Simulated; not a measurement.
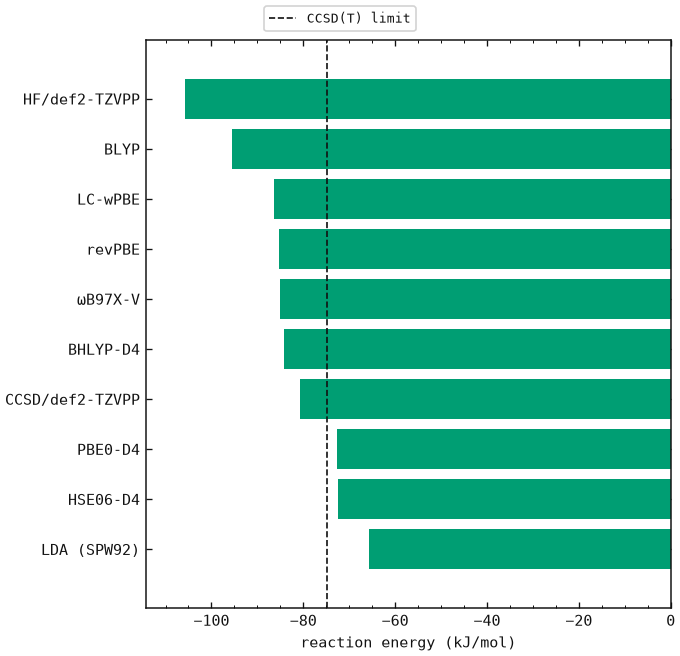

Electronic reaction energy of C₂H₇NOSi (CN(C)[Si]O) [singlet] + HF (F) → SiHOF (O[Si]F) [singlet] + C₂H₇N (CNC) (SMILES in brackets) at several levels (functionals in def2-TZVPP unless a basis is named), isolated molecules at PBE0-D4 triple-zeta geometries, minima by their frequencies, no zero-point or thermal terms. The line is frozen-core CCSD(T) at the basis limit (MP2 extrapolated from triple and quadruple zeta, plus CCSD(T) less MP2 in a smaller set). No dispersion term is added to BLYP, LC-wPBE and revPBE. The distance of CCSD/def2-TZVPP to the limit includes basis error.

Question: What do zero-point energy and temperature add?

Answer: Zero-point change 7.5 kJ/mol; at 298.15 K and 1 bar the CCSD(T) limit plus thermal terms gives an enthalpy of reaction of −71.1 and a free energy of −77.2 kJ/mol (harmonic PBE0-D4 modes, ideal gas).

Question: Give the values.

Answer:
| level | kJ/mol | less CCSD(T) limit |
| --- | --- | --- |
| HF/def2-TZVPP | −105.8 | −31.0 |
| BLYP | −95.5 | −20.7 |
| LC-wPBE | −86.4 | −11.5 |
| revPBE | −85.4 | −10.5 |
| ωB97X-V | −85.0 | −10.1 |
| BHLYP-D4 | −84.3 | −9.4 |
| CCSD/def2-TZVPP | −80.6 | −5.8 |
| PBE0-D4 | −72.7 | 2.1 |
| HSE06-D4 | −72.5 | 2.3 |
| LDA (SPW92) | −65.7 | 9.1 |
| CCSD(T) limit | −74.8 | 0.0 |

Note: one conformer of each flexible molecule.
